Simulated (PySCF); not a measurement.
# C₄H₃F₃N₂S: NMR shifts and electronic excitations in gas and solvents

Aim: compute the NMR shifts and electronic excitations of C₄H₃F₃N₂S (`Nc1nc(C(F)(F)F)cs1`), and see what a dielectric continuum does where one was used.

Computed with PySCF 2.14.0, with density-fitted response routines of our own, on a single molecule, in the gas phase or a continuum. Atoms are numbered from 0 throughout.

## (1) Starting geometry

13 atoms, charge 0, multiplicity 1; geometry from: GFN2-xTB.

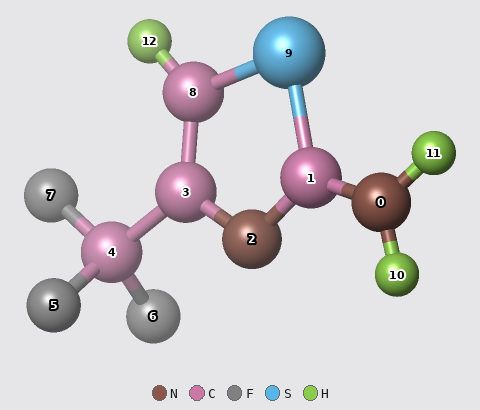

As it starts; nitrogen brown, carbon pink, fluorine grey, sulfur blue, hydrogen green, atoms numbered.

## (2) Geometry optimisation at PBE0-D3(BJ)/def2-SVP

What the job is given:

```
{"job": {"xc": "PBE0", "basis": "def2-SVP", "d3": "d3bj", "grid": 1, "kind": "geom"}, "charge": 0, "multiplicity": 1}
N      2.738251    -0.154100     0.306542
C      1.456411     0.172711     0.066078
N      0.454506    -0.621713     0.223959
C     -0.721636     0.009868    -0.034928
C     -1.992838    -0.763827     0.095560
F     -2.180182    -1.247724     1.331526
F     -2.044396    -1.814371    -0.737385
F     -3.067017    -0.006028    -0.183421
C     -0.639236     1.313332    -0.405614
S      1.011031     1.810926    -0.437056
H      2.940121    -1.129294     0.449550
H      3.470390     0.440741    -0.038167
H     -1.429793     1.989966    -0.654372
```

Standard output:

```text
step   0  E = -960.21686729  max force = 0.018334
step   1  E = -960.21784611  max force = 0.008289
step   2  E = -960.21796383  max force = 0.002355
step   3  E = -960.21801646  max force = 0.000752
step   4  E = -960.21803735  max force = 0.001154
step   5  E = -960.21807049  max force = 0.001296
step   6  E = -960.21810765  max force = 0.001432
step   7  E = -960.21810047  max force = 0.002192
step   8  E = -960.21812366  max force = 0.000441
step   9  E = -960.21812593  max force = 0.000638
step  10  E = -960.21813278  max force = 0.000567
step  11  E = -960.21814621  max force = 0.001712
step  12  E = -960.21814155  max force = 0.002453
step  13  E = -960.21814617  max force = 0.002288
step  14  E = -960.21817604  max force = 0.000856
step  15  E = -960.21818850  max force = 0.000693
step  16  E = -960.21819164  max force = 0.000617
step  17  E = -960.21819446  max force = 0.000173
optimisation converged
```

It took 5.2 min on 1 thread, shared host.

Relaxation path:

```
step  energy from step 0 (eV)  largest force component (eV/Å)
   0                   0.0000                          0.9428
   1                  -0.0266                          0.4262
   2                  -0.0298                          0.1211
   3                  -0.0313                          0.0387
   4                  -0.0318                          0.0593
   5                  -0.0327                          0.0666
   6                  -0.0338                          0.0736
   7                  -0.0336                          0.1127
   8                  -0.0342                          0.0227
   9                  -0.0342                          0.0328
  10                  -0.0344                          0.0292
  11                  -0.0348                          0.0880
  12                  -0.0347                          0.1261
  13                  -0.0348                          0.1177
  14                  -0.0356                          0.0440
  15                  -0.0360                          0.0356
  16                  -0.0360                          0.0317
  17                  -0.0361                          0.0089
```

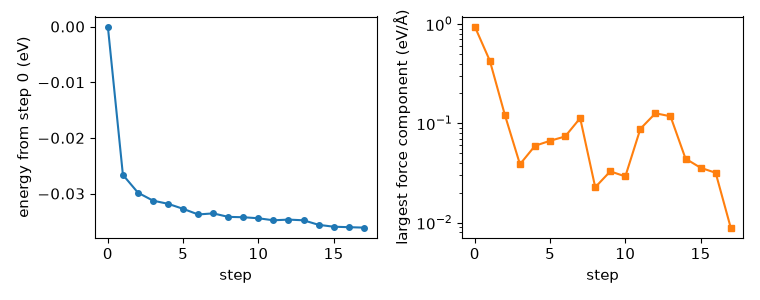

Energy and force, step by step.

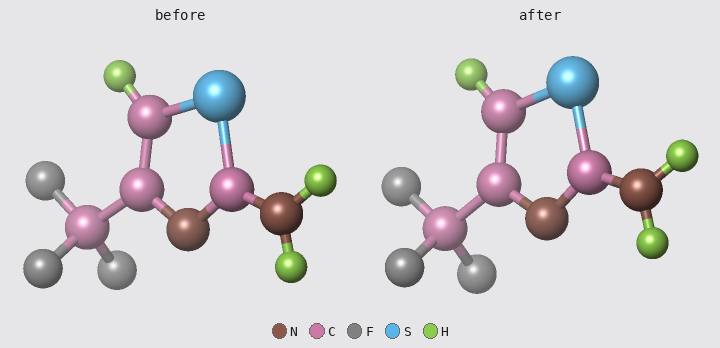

Before and after, at one scale.

Close pairs (by a distance rule), those that changed most:

```
  bond  before (Å)  after (Å)  change (Å)
C8–H12       1.070      1.087      +0.017
 C1–S9       1.771      1.757      -0.014
 N0–C1       1.345      1.358      +0.013
 C1–N2       1.288      1.299      +0.011
 C4–F5       1.340      1.333      -0.008
 C4–F6       1.342      1.334      -0.007
 C4–F7       1.344      1.337      -0.007
N0–H10       1.006      1.012      +0.006
```

The end geometry stands in the next job.

```
                         at the end point                value
  point group (found at 0.08 Å tolerance)                   C1
rotational constants (GHz, main isotopes)  2.379, 0.745, 0.629
                        dipole moment (D)                 4.43
```

## (3) Nuclear shieldings: PBE0/pcSseg-1 in chloroform

What the job is given:

```
{"job": {"kind": "nmr", "xc": "PBE0", "basis": "pcSseg-1", "solvent": "chloroform", "pop": true}, "charge": 0, "multiplicity": 1}
N      2.760033     0.112663     0.229626
C      1.433904     0.313321     0.017706
N      0.513466    -0.570592     0.261493
C     -0.721320    -0.055312     0.000838
C     -1.923155    -0.925663     0.217187
F     -1.999545    -1.350092     1.478200
F     -1.894427    -2.006715    -0.564565
F     -3.048333    -0.256960    -0.057070
C     -0.778235     1.227283    -0.455016
S      0.827601     1.858423    -0.558883
H      3.027763    -0.847701     0.404938
H      3.431370     0.686833    -0.259375
H     -1.650095     1.815934    -0.729213
```

Method: GIAO PBE0/pcSseg-1 NMR shielding, non-relativistic, IEF-PCM chloroform.

Standard output:

```text
coarse grid: 13216 points
cycle   1  E = -960.4657364222  dE =  2.052e+00  |g| = 9.187e-01  |ddm| = 3.702e+00
cycle   2  E = -960.3311514225  dE =  1.346e-01  |g| = 1.328e+00  |ddm| = 1.204e+00
cycle   3  E = -960.6127614165  dE = -2.816e-01  |g| = 6.858e-02  |ddm| = 7.211e-01
cycle   4  E = -960.6131606280  dE = -3.992e-04  |g| = 5.141e-02  |ddm| = 7.806e-02
cycle   5  E = -960.6137047528  dE = -5.441e-04  |g| = 1.047e-02  |ddm| = 4.229e-02
cycle   6  E = -960.6137253226  dE = -2.057e-05  |g| = 3.442e-03  |ddm| = 1.072e-02
cycle   7  E = -960.6137278090  dE = -2.486e-06  |g| = 9.340e-04  |ddm| = 3.566e-03
final grid: 129496 points
cycle   8  E = -960.6899048386  dE = -3.980e-05  |g| = 1.025e-02  |ddm| = 3.197e-02
cycle   9  E = -960.6898787015  dE =  2.614e-05  |g| = 1.486e-02  |ddm| = 2.302e-02
cycle  10  E = -960.6899285319  dE = -4.983e-05  |g| = 1.529e-03  |ddm| = 1.423e-02
cycle  11  E = -960.6899290397  dE = -5.078e-07  |g| = 3.868e-04  |ddm| = 1.448e-03
cycle  12  E = -960.6899290726  dE = -3.298e-08  |g| = 9.064e-05  |ddm| = 3.581e-04
cycle  13  E = -960.6899290738  dE = -1.197e-09  |g| = 3.316e-05  |ddm| = 7.899e-05
cycle  14  E = -960.6899290741  dE = -2.333e-10  |g| = 6.422e-06  |ddm| = 3.121e-05
converged SCF energy = -960.6899290741

GIAO shielding tensors (ppm)
atom      isotropic    diamagn.    paramagn.     s11        s22        s33       span
  0 N      175.974     319.269    -143.295    103.460    178.873    245.588    142.129
  1 C       10.765     256.010    -245.245    -41.741     -5.596     79.631    121.372
  2 N       -4.854     333.232    -338.085   -195.486    -15.185    196.110    391.596
  3 C       38.868     258.996    -220.128    -30.816     53.869     93.551    124.368
  4 C       58.908     239.251    -180.343     52.291     57.834     66.600     14.309
  5 F      255.443     472.089    -216.645    177.514    253.789    335.027    157.513
  6 F      253.948     472.324    -218.377    175.040    251.526    335.276    160.236
  7 F      268.797     471.283    -202.486    192.228    255.365    358.799    166.571
  8 C       66.425     257.360    -190.935    -14.820     80.475    133.621    148.441
  9 S      302.964    1055.583    -752.618    146.641    338.374    423.877    277.237
 10 H       26.241      30.380      -4.139     20.003     23.649     35.072     15.069
 11 H       26.570      28.954      -2.384     19.928     25.402     34.380     14.452
 12 H       24.188      30.860      -6.672     20.473     25.667     26.422      5.949
```

Run time: 44 s. Hardware: 1 thread, shared host.

The references, computed at this level on geometries of the same kind, shield at (ppm): 1H TMS 31.25, 13C TMS 185.2, 19F CFCl3 179.6, 15N NH3 267.8, 33S CS2 495. Their shielding less the atom's gives the shift. The references are single molecules in the same continuum, so shifts against H2O, NH3, PH3, H3PO4 or CFCl3 are not on the usual liquid scales and can be off by tens of ppm. Atoms listed in one row are averaged.

```
     atoms                                          environment  σ (ppm)  δ (ppm)
        C1                     aromatic carbon bearing nitrogen     10.8    174.4
        C3  substituted aromatic carbon next to a ring nitrogen     38.9    146.3
        C4                                           CF3 carbon     58.9    126.3
        C8                  aromatic CH next to the ring sulfur     66.4    118.7
       H12   hydrogen on an aromatic CH next to the ring sulfur    24.19     7.06
  H10, H11                 hydrogen on an aniline-type nitrogen    26.41     4.84
        N2                   pyridine-type nitrogen of an azole     -4.9    272.7
        N0                                aniline-type nitrogen    176.0     91.8
F5, F6, F7                              fluorine of a CF3 group    259.4    -79.8
        S9                                 aromatic ring sulfur      303      192
```

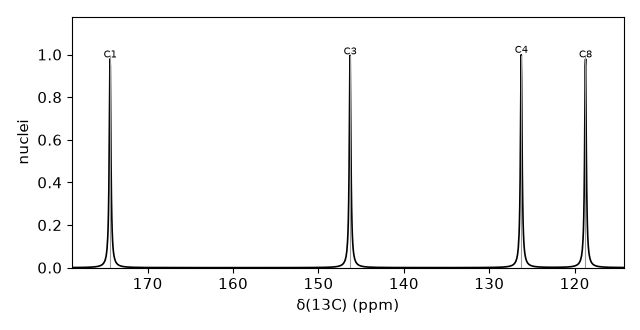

13C lines at the computed shifts, without couplings. Lines are broadened to a width of 0.22 ppm (Lorentzian).

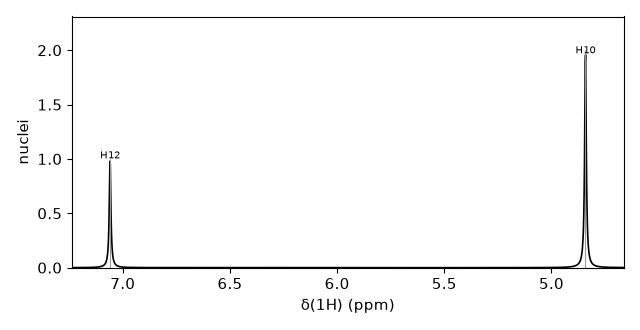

1H lines at the computed shifts, without couplings. Lines are broadened to a width of 0.01 ppm (Lorentzian).

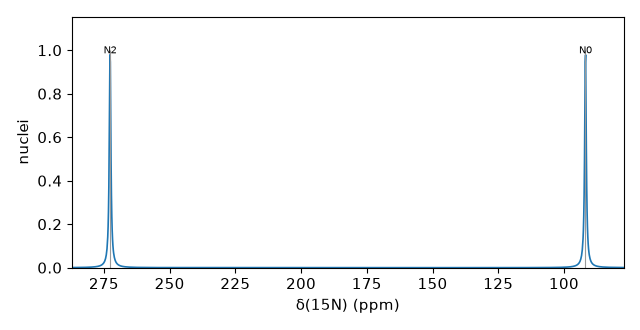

15N lines at the computed shifts, without couplings. Lines are broadened to a width of 0.72 ppm (Lorentzian).

The run also stored atomic charges by several schemes (e):

```
     atoms  Mulliken    IAO  Hirshfeld  ESP fit
        N0     -0.40  -0.49      -0.17    -0.82
        C1      0.21   0.14       0.10     0.50
        N2     -0.47  -0.38      -0.24    -0.53
        C3     -0.04   0.02      -0.03     0.14
        C4      0.95   0.81       0.25     0.47
F5, F6, F7     -0.27  -0.28      -0.10    -0.17
        C8     -0.28  -0.34      -0.10    -0.36
        S9      0.26   0.28       0.10     0.02
```

IAO charges:

N0 -0.49; C1 0.14; N2 -0.38; C3 0.02; C4 0.81; F5 -0.28; F6 -0.28; F7 -0.29; C8 -0.34; S9 0.28; H10 0.31; H11 0.30; H12 0.20

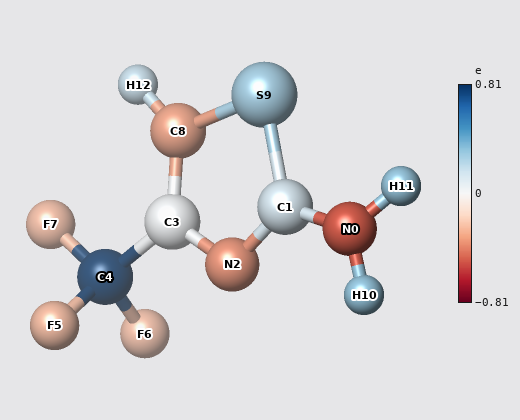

IAO charges, as colours on the atoms.

Mayer bond orders: N0–C1 1.20, C1–N2 1.59, N2–C3 1.26, C3–C4 0.97, C4–F5 1.01, C4–F6 1.01, C4–F7 0.99, C3–C8 1.51, C8–S9 1.14, S9–C1 1.08.

Ring of atoms C1, N2, C3, C8, S9: NICS(0) -10.6, NICS(1) -9.1, NICS(1)zz -19.2 ppm (means of both faces).

## (4) NMR shieldings: WP04/pcSseg-1 in chloroform

The job, as its differences from that of step 3:

```diff
@@ -1,2 +1,2 @@
-{"job": {"kind": "nmr", "xc": "PBE0", "basis": "pcSseg-1", "solvent": "chloroform", "pop": true}, "charge": 0, "multiplicity": 1}
+{"job": {"kind": "nmr", "xc": "WP04", "basis": "pcSseg-1", "solvent": "chloroform", "pop": false}, "charge": 0, "multiplicity": 1}
 N      2.760033     0.112663     0.229626
```

Method: GIAO WP04/pcSseg-1 NMR shielding, non-relativistic, IEF-PCM chloroform.

Standard output:

```text
coarse grid: 13216 points
cycle   1  E = -975.7983384631  dE =  1.964e+00  |g| = 1.405e+00  |ddm| = 3.758e+00
cycle   2  E = -975.3234495668  dE =  4.749e-01  |g| = 2.224e+00  |ddm| = 1.956e+00
cycle   3  E = -976.0983057557  dE = -7.749e-01  |g| = 1.708e-01  |ddm| = 1.291e+00
cycle   4  E = -976.1022381839  dE = -3.932e-03  |g| = 1.018e-01  |ddm| = 1.866e-01
cycle   5  E = -976.1041660415  dE = -1.928e-03  |g| = 3.323e-02  |ddm| = 8.988e-02
cycle   6  E = -976.1043891247  dE = -2.231e-04  |g| = 9.113e-03  |ddm| = 3.252e-02
cycle   7  E = -976.1044081795  dE = -1.905e-05  |g| = 2.515e-03  |ddm| = 9.769e-03
cycle   8  E = -976.1044095200  dE = -1.340e-06  |g| = 8.676e-04  |ddm| = 2.707e-03
final grid: 129496 points
cycle   9  E = -976.2090380087  dE = -6.258e-05  |g| = 9.261e-03  |ddm| = 3.406e-02
cycle  10  E = -976.2090155069  dE =  2.250e-05  |g| = 1.420e-02  |ddm| = 1.638e-02
cycle  11  E = -976.2090545492  dE = -3.904e-05  |g| = 8.930e-04  |ddm| = 1.047e-02
cycle  12  E = -976.2090547045  dE = -1.553e-07  |g| = 4.588e-04  |ddm| = 1.289e-03
cycle  13  E = -976.2090547487  dE = -4.422e-08  |g| = 1.713e-04  |ddm| = 4.614e-04
cycle  14  E = -976.2090547549  dE = -6.183e-09  |g| = 4.002e-05  |ddm| = 1.591e-04
cycle  15  E = -976.2090547552  dE = -2.995e-10  |g| = 1.649e-05  |ddm| = 4.508e-05
converged SCF energy = -976.2090547552

GIAO shielding tensors (ppm)
atom      isotropic    diamagn.    paramagn.     s11        s22        s33       span
  0 N      161.014     320.084    -159.069     87.600    166.610    228.832    141.232
  1 C       -4.369     258.014    -262.384    -60.984    -19.918     67.794    128.779
  2 N      -21.398     334.546    -355.944   -212.308    -31.894    180.009    392.317
  3 C       26.958     259.691    -232.733    -42.376     42.277     80.974    123.350
  4 C       42.208     242.643    -200.435     37.078     40.628     48.919     11.841
  5 F      253.203     474.953    -221.750    170.743    245.132    343.734    172.991
  6 F      251.788     475.210    -223.422    168.405    243.008    343.950    175.545
  7 F      266.449     473.954    -207.505    184.621    250.489    364.236    179.615
  8 C       48.796     258.232    -209.436    -32.855     59.563    119.681    152.536
  9 S      237.004    1059.451    -822.447     72.777    275.211    363.025    290.249
 10 H       26.458      30.534      -4.076     20.480     24.162     34.733     14.252
 11 H       26.749      28.706      -1.957     20.483     25.839     33.924     13.442
 12 H       24.551      31.361      -6.810     21.161     25.544     26.949      5.788
```

Wall time 37 s (1 thread, shared host).

This run: δ C1 177.5, C3 146.2, C4 130.9, C8 124.3, H12 7.00, H10 4.94 ppm (means over like atoms).

(Part 1 of 2 ends here.)
